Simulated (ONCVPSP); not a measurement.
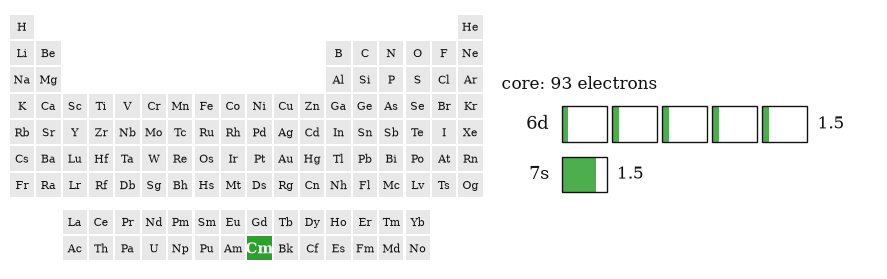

Left, the place of curium in the periodic table; right, the valence shells of the reference configuration: a box for each of the 2l + 1 orbitals, shaded by the share of the shell that is filled, with the electron count at the right.

# Pseudopotential generation, with input and output: Cm

Curium (Cm, Z = 96), core [Rn] 5f7, reference valence 6d1.5 7s1.5, valence charge 3. Level asked for: ONCV potential, PBE, scalar-relativistic, made with ONCVPSP 4.0.1.

Input:
```
# ATOM AND REFERENCE CONFIGURATION
# atsym  z   nc   nv     iexc    psfile
  Cm 96.00   16    2        4      upf
#
#   n    l    f
    1    0    2.00
    2    0    2.00
    2    1    6.00
    3    0    2.00
    3    1    6.00
    3    2   10.00
    4    0    2.00
    4    1    6.00
    4    2   10.00
    4    3   14.00
    5    0    2.00
    5    1    6.00
    5    2   10.00
    5    3    7.00
    6    0    2.00
    6    1    6.00
    6    2    1.50
    7    0    1.50
#
# PSEUDOPOTENTIAL AND OPTIMIZATION
# lmax
    2
#
#   l,   rc,      ep,       ncon, nbas, qcut
    0    2.95    0.00    3    6    2.40
    1    2.60    0.17    4    7    3.10
    2    3.05    0.00    3    8    4.30
#
# LOCAL POTENTIAL
# lloc, lpopt,  rc(5),   dvloc0
    4    5    2.60    2.00
#
# VANDERBILT-KLEINMAN-BYLANDER PROJECTORs
# l, nproj, debl
    0    2    2.50
    1    2    2.10
    2    1    1.40
#
# MODEL CORE CHARGE
# icmod, fcfact, rcfact
    1    0.40    0.00
#
# LOG DERIVATIVE ANALYSIS
# epsh1, epsh2, depsh
   -2.00    5.00    0.02
#
# OUTPUT GRID
# rlmax, drl
    6.00    0.01
#
# TEST CONFIGURATIONS
# ncnf
    4
# nvcnf
#   n    l    f
    2
    6    2    1.00
    7    0    2.00
#
    2
    6    2    1.00
    7    0    1.00
#
    2
    6    2    1.00
    7    0    0.00
#
    2
    6    2    0.00
    7    0    2.00
#
```

Launched with:
```bash
oncvpsp.x < Cm.dat > Cm.out
```

Output (extracts):
```
ONCVPSP  (Optimized Norm-Conservinng Vanderbilt PSeudopotential)
scalar-relativistic version 4.0.1

#   n    l    f        energy (Ha)
    1    0    2.00    -4.7401313E+03
    2    0    2.00    -9.0108207E+02
    2    1    6.00    -7.3587255E+02
    3    0    2.00    -2.3070535E+02
    3    1    6.00    -1.8535364E+02
    3    2   10.00    -1.4881882E+02
    4    0    2.00    -6.0341324E+01
    4    1    6.00    -4.5567998E+01
    4    2   10.00    -3.1672614E+01
    4    3   14.00    -1.7269887E+01
    5    0    2.00    -1.3742222E+01
    5    1    6.00    -9.0811277E+00
    5    2   10.00    -4.4338651E+00
    5    3    7.00    -2.3536673E-01
    6    0    2.00    -2.0445495E+00
    6    1    6.00    -9.3979415E-01
    6    2    1.50    -6.6365528E-02
    7    0    1.50    -1.6121537E-01

Reference configufation results
  iterations    29
  all-electron total energy (Ha)   -3.12256092D+04

Begin loop to  construct optimized pseudo wave functions
and semi-local pseudopoentials for all angular momenta

   Wellstate for l =  0  n = 10
     eigenvalue =   2.3388
     asymptotic potential =   2.8388
     half-point radius =  5.7278

Calculating optimized projector #   1

 for l=   0

    Fraction of norm inside rc  0.260839
    Optimizing pswf for qcut=   2.41 a_B^-1,  ecut=   2.89 Ha
    Residual kinetic energy error=  7.98D-05 Ha
 ERROR pspot:  first pseudo wave function has node,          program will stop
 ERROR pspot: try changing psp parameters for this l
```

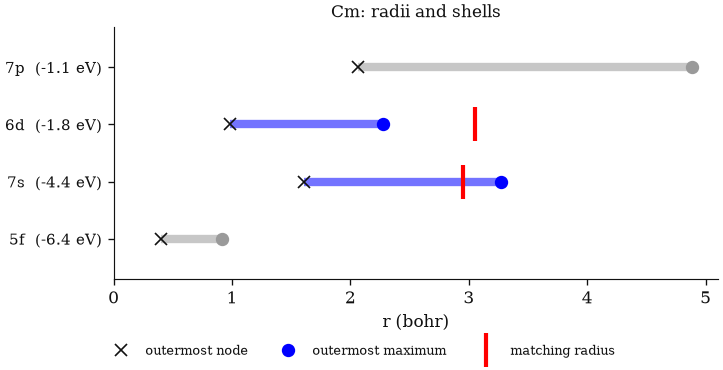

Outer shells of the all-electron reference atom: each bar runs from the outermost node (or the nucleus) to the outermost maximum of u(r); the tick is the radius chosen for the pseudo-wave. Shells without a tick have no pseudo-wave of their own. Levels, nodes and maxima are from ld1.x, scalar-relativistic.

- Radii against the shells: 7s: 2.95 bohr, between node and maximum; 6d: 3.05 bohr, outside the maximum.

Outcome:

```tsv
quantity	value
outcome	ended with an error
hardware	1 CPU thread, shared host
wall time	0.6 s
```

What went wrong:

The generator stopped with the message “ERROR pspot: first pseudo wave function has node, program will stop”. In words: the optimised pseudo-wave of the first projector has a node, so the radial equation cannot be inverted for a potential. The open f shell is frozen into the core, so the potential fits one valence alone and carries no f magnetism. It was at work on the s channel when it stopped.
